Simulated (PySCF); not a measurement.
## Geometry relaxation, with input and output: C$_{4}$H$_{4}$F$_{2}$

System: C$_{4}$H$_{4}$F$_{2}$, SMILES C=CC=C(F)F.
Method: PBE0-D3(BJ)/def2-SVP geometry optimisation, gas phase (PySCF 2.14.0).

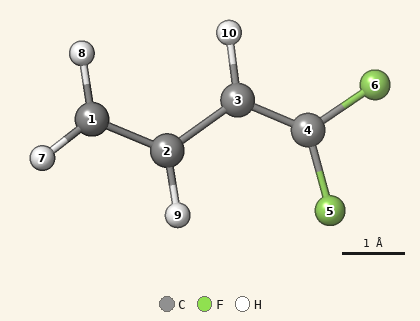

Figure 1. The input geometry (ball-and-stick view, seen at a tilt; atoms are numbered from 1 in the order of the input). Bond lengths as drawn: C–C 1.27 to 1.45 Å, C–F 1.35 to 1.36 Å and C–H 1.06 to 1.10 Å.

### Input file
```
{"job": {"xc": "PBE0", "basis": "def2-SVP", "d3": "d3bj", "grid": 1, "shake": 0.01, "kind": "geom"}, "charge": 0, "multiplicity": 1}
C      1.863100    -0.340180     0.082150
C      0.594770    -0.253260    -0.389800
C     -0.531250     0.235470     0.389980
C     -1.720750     0.311490    -0.059710
F     -2.160780    -0.051970    -1.281300
F     -2.796130     0.756860     0.643100
H      2.663590    -0.682850    -0.525350
H      2.102340     0.001220     1.075280
H      0.367290    -0.557750    -1.376460
H     -0.331750     0.560040     1.421050
```

The first line tells a small driver script what to run in PySCF; the rest is the geometry in Å.

Hardware: 1 CPU thread, shared host.

Run as:
```bash
OMP_NUM_THREADS=1 python <driver script> task.json out
```

### What the program printed
```
step   0  E = -353.82359246  max force = 0.121507
step   1  E = -353.83095725  max force = 0.020355
step   2  E = -353.83317295  max force = 0.008633
step   3  E = -353.83359255  max force = 0.003791
step   4  E = -353.83361799  max force = 0.003038
step   5  E = -353.83370420  max force = 0.000482
step   6  E = -353.83369879  max force = 0.001085
step   7  E = -353.83370851  max force = 0.000299
optimisation converged
```

### Trajectory as extended XYZ (Å, eV, eV/Å), 8 frames, from step=0 to step=7
```
10
Properties=species:S:1:pos:R:3:forces:R:3 step=0 energy=-9628.03036
C     1.8631   -0.3402    0.0822   -1.9382   0.4970  -0.2374
C     0.5948   -0.2533   -0.3898    1.1217   0.2344   1.5544
C    -0.5312    0.2355    0.3900    4.1056  -0.1999   1.5107
C    -1.7208    0.3115   -0.0597   -6.2482   0.4662  -1.6208
F    -2.1608   -0.0520   -1.2813    0.8452   0.3825   1.3394
F    -2.7961    0.7569    0.6431    1.5838  -0.5472  -0.8405
H     2.6636   -0.6828   -0.5253    0.8274  -0.4505  -0.6982
H     2.1023    0.0012    1.0753    0.1446   0.1088   0.6116
H     0.3673   -0.5577   -1.3765   -0.1835  -0.4641  -1.3833
H    -0.3317    0.5600    1.4210   -0.2585  -0.0273  -0.2359
10
Properties=species:S:1:pos:R:3:forces:R:3 step=1 energy=-9628.23076
C     1.8496   -0.3180    0.1181    0.0539   0.1303  -0.0310
C     0.5857   -0.2371   -0.3188    0.0808  -0.1068  -0.1355
C    -0.5392    0.2492    0.4561   -0.6588   0.1936   0.1112
C    -1.7651    0.3030   -0.0938    1.0467  -0.2634  -0.2463
F    -1.9181   -0.0950   -1.3372   -0.7352   0.0831  -0.1381
F    -2.8872    0.7139    0.4268    0.1697  -0.0319   0.0627
H     2.6514   -0.6788   -0.5329   -0.0665  -0.0147   0.0591
H     2.1292    0.0135    1.1212    0.0209  -0.0428   0.0679
H     0.3527   -0.5576   -1.3434    0.0851   0.0280   0.1556
H    -0.4099    0.5854    1.4837    0.0034   0.0246   0.0944
10
Properties=species:S:1:pos:R:3:forces:R:3 step=2 energy=-9628.29106
C     1.8638   -0.3094    0.1479    0.0451   0.0920  -0.1115
C     0.6209   -0.2537   -0.3497   -0.1109  -0.0310  -0.0384
C    -0.5322    0.2259    0.3893   -0.2978  -0.0269  -0.3135
C    -1.7710    0.2944   -0.1214    0.1673  -0.0972  -0.2474
F    -2.1327   -0.0550   -1.3383    0.4326  -0.0688   0.1206
F    -2.8222    0.7288    0.5119   -0.1544   0.1822   0.4439
H     2.6989   -0.6639   -0.4614   -0.0250  -0.0260   0.0389
H     2.0916    0.0337    1.1610   -0.0064  -0.0455   0.0325
H     0.4344   -0.5851   -1.3778    0.0350  -0.0067   0.0261
H    -0.4026    0.5629    1.4182   -0.0855   0.0280   0.0489
10
Properties=species:S:1:pos:R:3:forces:R:3 step=3 energy=-9628.30247
C     1.8586   -0.3010    0.1431    0.0255  -0.0195  -0.0307
C     0.6220   -0.2502   -0.3707   -0.1001   0.0063   0.0234
C    -0.5320    0.2294    0.3666   -0.0364   0.0589   0.1071
C    -1.7760    0.2987   -0.1136    0.1562  -0.1410  -0.1949
F    -2.1283   -0.0709   -1.3244   -0.0195   0.0641   0.1334
F    -2.8102    0.7359    0.5569   -0.0267   0.0112  -0.0158
H     2.7029   -0.6674   -0.4443   -0.0018  -0.0074  -0.0101
H     2.0652    0.0206    1.1684   -0.0015   0.0072  -0.0086
H     0.4482   -0.5850   -1.3986    0.0068   0.0064  -0.0117
H    -0.4013    0.5684    1.3963   -0.0025   0.0139   0.0081
10
Properties=species:S:1:pos:R:3:forces:R:3 step=4 energy=-9628.30317
C     1.8595   -0.3049    0.1266   -0.0281  -0.0145   0.0598
C     0.6082   -0.2388   -0.3487    0.1094  -0.0164   0.0251
C    -0.5344    0.2443    0.4020    0.1374  -0.0523  -0.0800
C    -1.7612    0.2922   -0.1163   -0.1562   0.0530   0.0819
F    -2.0812   -0.0852   -1.3307   -0.0167   0.0291   0.0694
F    -2.8157    0.7265    0.5274   -0.0428  -0.0130  -0.0620
H     2.6798   -0.6822   -0.4870    0.0039   0.0046  -0.0161
H     2.1000    0.0046    1.1483    0.0093   0.0151  -0.0112
H     0.4130   -0.5677   -1.3744   -0.0169   0.0041  -0.0171
H    -0.4189    0.5895    1.4322    0.0007  -0.0097  -0.0498
10
Properties=species:S:1:pos:R:3:forces:R:3 step=5 energy=-9628.30551
C     1.8616   -0.3072    0.1301   -0.0130   0.0037   0.0092
C     0.6144   -0.2462   -0.3567   -0.0132  -0.0074  -0.0242
C    -0.5328    0.2369    0.3878    0.0248   0.0054   0.0243
C    -1.7697    0.2959   -0.1095   -0.0024   0.0061  -0.0176
F    -2.1091   -0.0729   -1.3205   -0.0020  -0.0080   0.0029
F    -2.8154    0.7346    0.5444    0.0060   0.0014   0.0112
H     2.6879   -0.6796   -0.4789    0.0005  -0.0004  -0.0011
H     2.0947    0.0119    1.1504    0.0018  -0.0008  -0.0037
H     0.4259   -0.5758   -1.3839   -0.0038  -0.0040  -0.0046
H    -0.4086    0.5808    1.4164    0.0014   0.0041   0.0037
10
Properties=species:S:1:pos:R:3:forces:R:3 step=6 energy=-9628.30537
C     1.8572   -0.3092    0.1257    0.0301  -0.0180  -0.0406
C     0.6122   -0.2490   -0.3665    0.0100   0.0183   0.0558
C    -0.5274    0.2376    0.3868   -0.0469  -0.0025  -0.0349
C    -1.7674    0.2989   -0.1030   -0.0020  -0.0051   0.0106
F    -2.1163   -0.0723   -1.3105    0.0062  -0.0018  -0.0040
F    -2.8080    0.7389    0.5580   -0.0038   0.0099   0.0120
H     2.6874   -0.6803   -0.4788    0.0026  -0.0048  -0.0011
H     2.0851    0.0107    1.1470   -0.0017  -0.0005  -0.0059
H     0.4215   -0.5779   -1.3936   -0.0007   0.0009   0.0107
H    -0.3954    0.5811    1.4146    0.0060   0.0036  -0.0026
10
Properties=species:S:1:pos:R:3:forces:R:3 step=7 energy=-9628.30563
C     1.8594   -0.3130    0.1184    0.0052  -0.0017  -0.0015
C     0.6111   -0.2480   -0.3648    0.0064   0.0005   0.0037
C    -0.5274    0.2402    0.3893   -0.0097  -0.0001  -0.0068
C    -1.7684    0.3014   -0.0980   -0.0031  -0.0088   0.0154
F    -2.1200   -0.0723   -1.3039    0.0016   0.0036  -0.0018
F    -2.8072    0.7427    0.5654    0.0025   0.0058  -0.0005
H     2.6853   -0.6861   -0.4907   -0.0071  -0.0054  -0.0079
H     2.0943    0.0048    1.1387    0.0027   0.0021  -0.0015
H     0.4155   -0.5762   -1.3912   -0.0027  -0.0012   0.0023
H    -0.3937    0.5850    1.4165    0.0041   0.0052  -0.0015
```

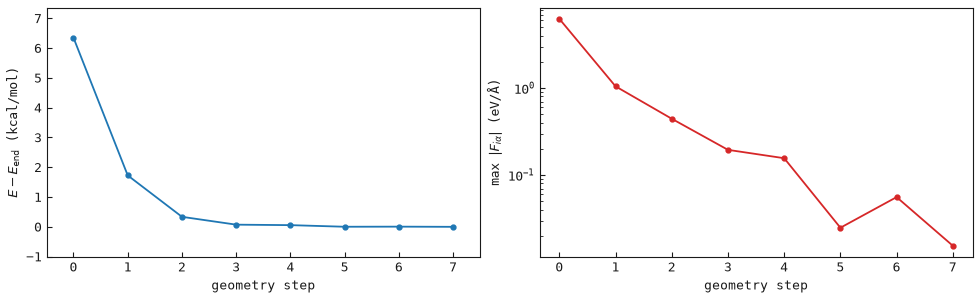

Figure 2. Progress of the relaxation, step by step (steps are counted from 0).

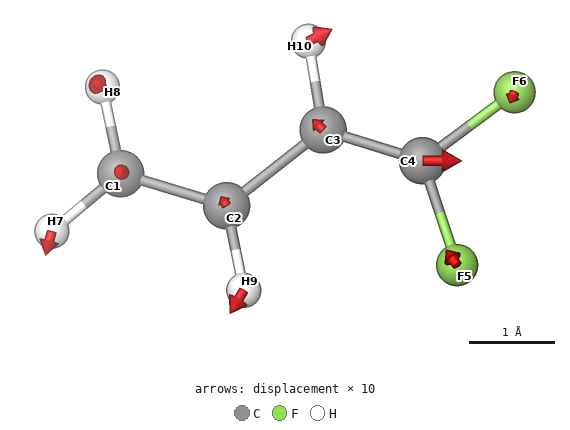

Figure 3. The starting structure with the displacements as red arrows, magnified 10 times (ball-and-stick view, seen at a tilt). The two geometries are laid on each other by the best rigid fit. The energy falls by 6.35 kcal/mol in 7 geometry steps. The largest force component goes from 6.2 to 0.015 eV/Å. The largest move after the best rigid fit is that of C4, 0.047 Å. By element the largest moves are C 0.047 Å, H 0.034 Å, F 0.026 Å. Distances before and after: C3–C4 1.274 → 1.335 Å, C4–F6 1.360 → 1.309 Å, C2–H9 1.057 → 1.095 Å, C4–F5 1.348 → 1.310 Å. Among the angles that change: F5–C4–F6 107.4° → 110.5°, C4–C3–H10 118.9° → 116.3°, C3–C4–F5 127.5° → 124.9°. (Atoms are counted from 1 in the order of the input.)

### Summary

- outcome: converged
- total energy: −353.833709 hartree
- dipole moment: 0.80 D
- point group: Cs
- wall time: 26 s
- peak memory: 0.42 GiB

Hardware used: one thread of Arm Neoverse V2. The machine was shared with other jobs.
